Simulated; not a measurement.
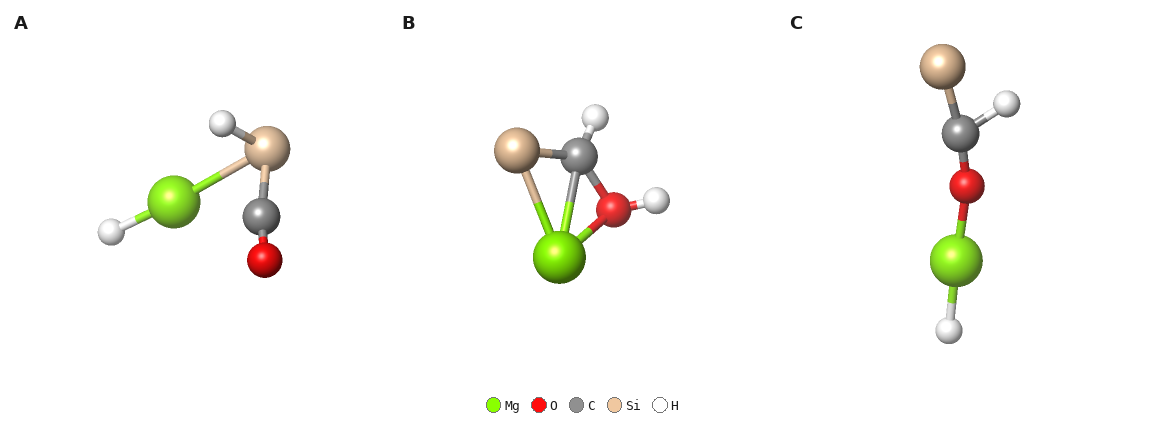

3 stationary structures of one formula. Geometries: PBE0-D4/def2-TZVP. Electronic energies: RHF-CCSD(T) (frozen core)/def2-TZVPP, without zero-point energy. No frequency run is at hand to confirm each as a minimum.

**Which structure is the most stable?**

A is lowest (C1); B lies 0.655 eV above it (C1), C lies 0.675 eV above it.

Cost: 3 timed runs behind this (CCSD(T)/def2-TZVPP; inputs of 6 atoms) took 39 to 42 s of wall time each, on 2 threads of Arm Neoverse V2. The hosts were shared with other jobs. The program was a development build.
